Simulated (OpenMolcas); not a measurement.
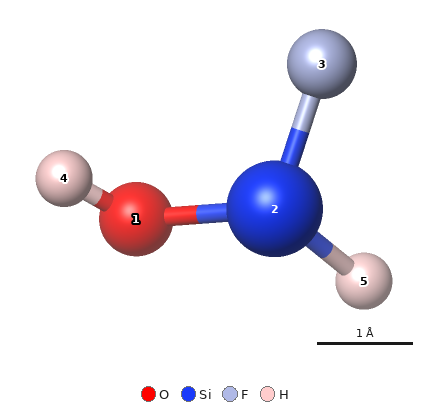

The input geometry (ball-and-stick view, seen at a tilt; atoms are numbered from 1 in the order of the input). Bond lengths as drawn: F–Si 1.60 Å, H–O 0.96 Å, H–Si 1.49 Å and O–Si 1.64 Å.

## Run report: SiH₂OF, single-point calculation (part 1 of 2)

SiH₂OF, multiplicity 2, SMILES O[SiH]F, computed with ROMP2/def2-TZVP, ROHF (OpenMolcas 26.06).

The geometry comes from this level: PBE0-D4/def2-TZVP.

Input
```
&GATEWAY
 BasLib=$CurrDir
 Coord
 5
 angstrom
 O       -0.615200      -0.884600      -0.276300
 Si       0.283900       0.245700       0.493100
 F        0.207000       1.646500      -0.283100
 H       -1.564500      -0.765100      -0.338000
 H        1.688800      -0.242600       0.404400
 Basis=def2-TZVP
 Group=NoSym

&SEWARD

&SCF
 UHF
 Spin=2
 Thresholds=1e-10 1e-07 1e-07 1e-05
 PrOrbitals=1 1

&RASSCF
 FileOrb=$Project.UnaOrb
 Spin=2
 Nactel=1 0 0
 Inactive=16
 Ras2=1
 OutOrbitals=Canonical
 OrbListing=Nothing

&CASPT2
 IPEA=0.0
 Frozen=7
```

Machine: 1 thread of Arm Neoverse V2, 24 GiB of memory available, shared host.

Launched with:
```bash
export MOLCAS_MEM=1860
pymolcas job.input > job.log
```

Output
```
--- Start Module: gateway ---

                                              &GATEWAY

                       available to each process: 1.9 GB of memory, 1 thread

 Basis Set     1 Label: O.DEF2-TZVP
 Basis set is read from library:.
 basistype.tbl is not found

 Basis Set     2 Label: SI.DEF2-TZVP
 Basis set is read from library:.
 basistype.tbl is not found

 Basis Set     3 Label: F.DEF2-TZVP
 Basis set is read from library:.
 basistype.tbl is not found

 Basis Set     4 Label: H.DEF2-TZVP
 Basis set is read from library:.
 basistype.tbl is not found

++    Symmetry information:
      ---------------------

                    Character Table for C1

                             E
                    a        1  x, y, xy, Rz, z, xz, Ry, yz, Rx, I
--

++    Basis set information:
      ----------------------

      Basis set label: O.DEF2-TZVP.........

      Electronic valence basis set:
      ------------------
      Associated Effective Charge   8.000000 au
      Associated Actual Charge      8.000000 au
      Nuclear Model: Point charge

      Shell  nPrim  nBasis  Cartesian Spherical Contaminant
         s      11       5        X
         p       6       3        X
         d       2       2                 X
         f       1       1                 X

      Basis set label: SI.DEF2-TZVP.........

      Electronic valence basis set:
      ------------------
      Associated Effective Charge  14.000000 au
      Associated Actual Charge     14.000000 au
      Nuclear Model: Point charge

      Shell  nPrim  nBasis  Cartesian Spherical Contaminant
         s      14       5        X
         p       9       5        X
         d       3       2                 X
         f       1       1                 X

      Basis set label: F.DEF2-TZVP.........

      Electronic valence basis set:
      ------------------
      Associated Effective Charge   9.000000 au
      Associated Actual Charge      9.000000 au
      Nuclear Model: Point charge

      Shell  nPrim  nBasis  Cartesian Spherical Contaminant
         s      11       5        X
         p       6       3        X
         d       2       2                 X
         f       1       1                 X

      Basis set label: H.DEF2-TZVP.........

      Electronic valence basis set:
      ------------------
      Associated Effective Charge   1.000000 au
      Associated Actual Charge      1.000000 au
      Nuclear Model: Point charge

      Shell  nPrim  nBasis  Cartesian Spherical Contaminant
         s       5       3        X
         p       1       1        X
--

++    Molecular structure info:
      -------------------------

                    ************************************************
                    **** Cartesian Coordinates / bohr, angstrom ****
                    ************************************************

     Center  Label                x              y              z                     x              y              z
        1      O1              -1.162560      -1.671652      -0.522131             -0.615200      -0.884600      -0.276300
        2      SI2              0.536493       0.464306       0.931824              0.283900       0.245700       0.493100
        3      F3               0.391173       3.111434      -0.534981              0.207000       1.646500      -0.283100
        4      H4              -2.956477      -1.445829      -0.638727             -1.564500      -0.765100      -0.338000
        5      H5               3.191369      -0.458448       0.764205              1.688800      -0.242600       0.404400

                    ***************************************
                    *    InterNuclear Distances / bohr    *
                    ***************************************

               1 O1            2 SI2           3 F3            4 H4            5 H5
    1 O1       0.000000
    2 SI2      3.092423        0.000000
    3 F3       5.029131        3.029839        0.000000
    4 H4       1.811830        4.279730        5.655632        0.000000
    5 H5       4.699279        2.815659        4.719432        6.382723        0.000000

                    *******************************************
                    *    InterNuclear Distances / angstrom    *
                    *******************************************

               1 O1            2 SI2           3 F3            4 H4            5 H5
    1 O1       0.000000
    2 SI2      1.636440        0.000000
    3 F3       2.661302        1.603322        0.000000
    4 H4       0.958779        2.264735        2.992832        0.000000
    5 H5       2.486751        1.489983        2.497416        3.377592        0.000000
--

            Nuclear Potential Energy            110.13676688 au

--- Stop Module: gateway /rc=_RC_ALL_IS_WELL_ ---

--- Start Module: seward ---

                                              &SEWARD

                       available to each process: 1.9 GB of memory, 1 thread

               SEWARD will generate:
                  Multipole Moment integrals up to order  2
                  Kinetic Energy integrals
                  Nuclear Attraction integrals (point charge)
                  One-Electron Hamiltonian integrals
                  Velocity integrals
                  Orbital angular momentum around (  0.0628   0.6685   0.1182 )
                  Velocity quadrupole around (  0.0628   0.6685   0.1182 )
                  Two-Electron Repulsion integrals

                   Integrals are discarded if absolute value <: 1.00E-14
                   Integral cutoff threshold is set to       <: 1.00E-16

            Nuclear Potential Energy            110.13676688 au

      Basis set specifications :
      Symmetry species         a
      Basis functions          111

--- Stop Module: seward /rc=_RC_ALL_IS_WELL_ ---
--- Module seward spent 3 seconds ---

--- Start Module: scf ---

                                                &SCF

                       available to each process: 1.9 GB of memory, 1 thread

++    Input section:
      --------------

      Header of the integral files:

      Cartesian coordinates in angstrom:
      -----------------------------------------------------
      No.  Label        X            Y            Z
      -----------------------------------------------------
       1   O1        -0.61520000  -0.88460000  -0.27630000
       2   SI2        0.28390000   0.24570000   0.49310000
       3   F3         0.20700000   1.64650000  -0.28310000
       4   H4        -1.56450000  -0.76510000  -0.33800000
       5   H5         1.68880000  -0.24260000   0.40440000
      -----------------------------------------------------
      Nuclear repulsion energy =  110.13676688
--

++    Orbital specifications:
      -----------------------

      Symmetry species               1
                                     a
      Frozen orbitals                0
      Occupied orbitals alpha       17
      Occupied orbitals beta        16
      Secondary orbitals alpha      94
      Secondary orbitals beta       95
      Deleted orbitals               0
      Total number of orbitals     111
      Number of basis functions    111
--

      Molecular charge                           0.000

++    Optimization specifications:
      ----------------------------

      SCF Algorithm: Conventional USCF
      D(i)-D(i-1) density differences are used
      Number of density matrices in core                 5
      Maximum number of NDDO SCF iterations            400
      Maximum number of HF SCF iterations              400
      Threshold for SCF energy change             1.00E-10
      Threshold for density matrix                1.00E-07
      Threshold for Fock matrix                   1.00E-07
      Threshold for linear dependence             1.00E-09
      Threshold at which DIIS is turned on        1.50E-01
      Maximum depth in the DIIS procedure                5
      Maximum depth in the BFGS Hessian update          30
      Threshold at which QNR/C2DIIS is turned on  7.50E-02
      Threshold for Norm(delta) (QNR/C2DIIS)      1.00E-05
      All orbitals punched on: UHFORB
--

      Input vectors read from INPORB
      Orbital file label: *Guess orbitals

++ Convergence information
                               UHF SCF        iterations: Energy and convergence statistics

Iter     Tot. SCF        One-elec.       Two-elec.     Energy      Max Dij or  Max Fij      DNorm      TNorm      AccCon     Time
         Energy          Energy          Energy        Change      Delta Norm                                                in Sec.
   1  -464.161166449  -863.714983003   289.417049671   0.00E+00    1.76E-01*   1.50E-01*    6.09E+00   1.80E+02   None         0.
   2  -464.510283293  -863.568637409   288.921587233  -3.49E-01*   1.15E-01*   6.91E-02*    1.36E+00   1.80E+02   EDIIS        0.
   3  -464.545690550  -865.743641828   291.061184395  -3.54E-02*   4.05E-02*   3.30E-02*    5.53E-01   1.81E+02   c2DIIS       0.
   4  -464.562815563  -864.657155228   289.957572782  -1.71E-02*   4.74E-02*   6.20E-03*    2.17E-01   1.81E+02   QNRc2DIIS    0.
   5  -464.563522828  -864.732704384   290.032414672  -7.07E-04*   4.19E-02*   2.90E-03*    7.82E-02   1.81E+02   QNRc2DIIS    0.
   6  -464.563701393  -864.656726451   289.956258175  -1.79E-04*   5.87E-03*   1.46E-03*    6.97E-02   1.81E+02   QNRc2DIIS    0.
   7  -464.563718801  -864.686229728   289.985744043  -1.74E-05*   5.53E-03*   3.87E-04*    6.94E-03   1.81E+02   QNRc2DIIS    0.
   8  -464.563724113  -864.688511905   289.988020909  -5.31E-06*   2.18E-03*   1.07E-04*    6.73E-03   1.81E+02   QNRc2DIIS    0.
   9  -464.563724724  -864.684064975   289.983573369  -6.10E-07*   6.89E-04*   4.45E-05*    2.75E-03   1.81E+02   QNRc2DIIS    0.
  10  -464.563724806  -864.684853024   289.984361334  -8.30E-08*   2.97E-04*   2.16E-05*    1.07E-03   1.81E+02   QNRc2DIIS    0.
  11  -464.563724820  -864.685044924   289.984553221  -1.31E-08*   1.19E-04*   1.27E-05*    3.87E-04   1.81E+02   QNRc2DIIS    0.
  12  -464.563724823  -864.684958816   289.984467111  -3.05E-09*   5.52E-05*   4.21E-06*    1.67E-04   1.81E+02   QNRc2DIIS    0.
  13  -464.563724823  -864.684994902   289.984503196  -6.35E-10*   1.74E-05*   1.48E-06*    1.02E-04   1.81E+02   QNRc2DIIS    0.
  14  -464.563724823  -864.684966221   289.984474514  -6.45E-11    9.00E-06    4.36E-07*    2.99E-05   1.81E+02   QNRc2DIIS    0.
  15  -464.563724823  -864.684973969   289.984482263  -1.40E-11    2.10E-06    2.71E-07*    1.60E-05   1.81E+02   QNRc2DIIS    0.
  16  -464.563724823  -864.684970507   289.984478800   6.82E-13*   6.31E-07    8.81E-08     2.87E-06   1.81E+02   QNRc2DIIS    0.
  17  -464.563724823  -864.684971660   289.984479953  -3.41E-13    1.99E-07    2.26E-08     1.16E-06   1.81E+02   QNRc2DIIS    0.

       Convergence after  17 Iterations
--

 *****************************************************************************************************************************
 *                                             SCF/KS-DFT Program, Final results                                             *
 *                                                       Final Results                                                       *
 *****************************************************************************************************************************

::    Total SCF energy                               -464.5637248234
      One-electron energy                            -864.6849716596
      Two-electron energy                             289.9844799532
      Nuclear repulsion energy                        110.1367668830
      Kinetic energy (interpolated)                   464.3901088052
      Virial theorem                                    1.0003738581
      Total spin, S(S+1)                                0.7541746280
      Total spin, S                                     0.5020851401
      Max non-diagonal density matrix element           0.0000000559
      Max non-diagonal Fock matrix element              0.0000000095

      All orbitals with orbital energies smaller than  E(LUMO)+0.5 are printed

++    Molecular orbitals:
      -------------------

      Title: UHF orbitals (alpha)

      Molecular orbitals for symmetry species 1: a

          Orbital            1         2         3         4         5         6         7         8         9        10
          Energy          -68.8382  -26.2883  -20.5806   -6.1809   -4.2924   -4.2852   -4.2839   -1.5912   -1.3680   -0.7925
          Occ. No.          1.0000    1.0000    1.0000    1.0000    1.0000    1.0000    1.0000    1.0000    1.0000    1.0000

          Orbital           11        12        13        14        15        16        17        18        19        20
          Energy           -0.7233   -0.6740   -0.6707   -0.6027   -0.5582   -0.5453   -0.3563    0.1128    0.1327    0.1808
          Occ. No.          1.0000    1.0000    1.0000    1.0000    1.0000    1.0000    1.0000    0.0000    0.0000    0.0000

          Orbital           21        22        23        24        25        26        27        28        29        30
          Energy            0.2020    0.2569    0.3114    0.3421    0.3565    0.3967    0.4160    0.4930    0.5328    0.5612
          Occ. No.          0.0000    0.0000    0.0000    0.0000    0.0000    0.0000    0.0000    0.0000    0.0000    0.0000

          Orbital           31
          Energy            0.5923
          Occ. No.          0.0000

--

      All orbitals with orbital energies smaller than  E(LUMO)+0.5 are printed

++    Molecular orbitals:
      -------------------

      Title: UHF orbitals (beta)

      Molecular orbitals for symmetry species 1: a

          Orbital            1         2         3         4         5         6         7         8         9        10
          Energy          -68.8321  -26.2850  -20.5765   -6.1715   -4.2814   -4.2806   -4.2722   -1.5820   -1.3563   -0.7760
          Occ. No.          1.0000    1.0000    1.0000    1.0000    1.0000    1.0000    1.0000    1.0000    1.0000    1.0000

          Orbital           11        12        13        14        15        16        17        18        19        20
          Energy           -0.7134   -0.6687   -0.6542   -0.5710   -0.5404   -0.5232    0.0552    0.1258    0.1512    0.2007
          Occ. No.          1.0000    1.0000    1.0000    1.0000    1.0000    1.0000    0.0000    0.0000    0.0000    0.0000

          Orbital           21        22        23        24        25        26        27        28        29
          Energy            0.2227    0.2648    0.3510    0.3595    0.3838    0.4356    0.4513    0.5061    0.5490
          Occ. No.          0.0000    0.0000    0.0000    0.0000    0.0000    0.0000    0.0000    0.0000    0.0000

--

++    Molecular charges:
      ------------------

      Mulliken charges per centre and basis function type
      ---------------------------------------------------

                            O1                      SI2                     F3                      H4                      H5
                     alpha        beta       alpha        beta       alpha        beta       alpha        beta       alpha        beta
      1s           1.8754      1.8752      2.7209      2.4209      1.9559      1.9558      0.2951      0.3013      0.5715      0.4646
      2px          0.6739      0.6704      1.3513      1.2894      0.9474      0.9467      0.0108      0.0107      0.0037      0.0041
      2pz          0.9074      0.8757      1.5049      1.0854      0.9299      0.9138      0.0074      0.0073      0.0005      0.0002
      2py          0.8653      0.8583      1.1717      1.1577      0.8739      0.8719      0.0068      0.0069      0.0006      0.0007
      3d2+         0.0037      0.0038      0.0644      0.0675      0.0013      0.0013      0.0000      0.0000      0.0000      0.0000
      3d1+         0.0004      0.0003      0.0221      0.0169      0.0003      0.0003      0.0000      0.0000      0.0000      0.0000
      3d0          0.0022      0.0020      0.0740      0.0338      0.0008      0.0007      0.0000      0.0000      0.0000      0.0000
      3d1-         0.0017      0.0021      0.0431      0.0410      0.0016      0.0017      0.0000      0.0000      0.0000      0.0000
      3d2-         0.0021      0.0020      0.0569      0.0589      0.0009      0.0009      0.0000      0.0000      0.0000      0.0000
      4f3+         0.0002      0.0002      0.0089      0.0081      0.0000      0.0000      0.0000      0.0000      0.0000      0.0000
      4f2+         0.0001      0.0000      0.0070      0.0071      0.0000      0.0000      0.0000      0.0000      0.0000      0.0000
      4f1+         0.0002      0.0002      0.0034      0.0040      0.0000      0.0000      0.0000      0.0000      0.0000      0.0000
      4f0          0.0001      0.0001      0.0018      0.0020      0.0000      0.0000      0.0000      0.0000      0.0000      0.0000
      4f1-         0.0001      0.0000      0.0114      0.0126      0.0000      0.0000      0.0000      0.0000      0.0000      0.0000
      4f2-         0.0001      0.0001      0.0080      0.0082      0.0000      0.0000      0.0000      0.0000      0.0000      0.0000
      4f3-         0.0000      0.0000      0.0088      0.0069      0.0000      0.0000      0.0000      0.0000      0.0000      0.0000
      Total        4.3328      4.2905      7.0585      6.2203      4.7122      4.6933      0.3201      0.3262      0.5764      0.4696
      Total              8.6233                 13.2788                  9.4056                  0.6464                  1.0460

      Charge           -0.6233                  0.7212                 -0.4056                  0.3536                 -0.0460

      Total electronic charge=   33.000000

      Total            charge=   -0.000000
--

++    Molecular orbitals:
      -------------------

      Title: Natural orbitals

      Molecular orbitals for symmetry species 1: a
```

Run time: the OpenMolcas run behind this (5 atoms in its input) needed 23 s of wall time on one thread of Arm Neoverse V2. The machine was shared, so the time is rough.
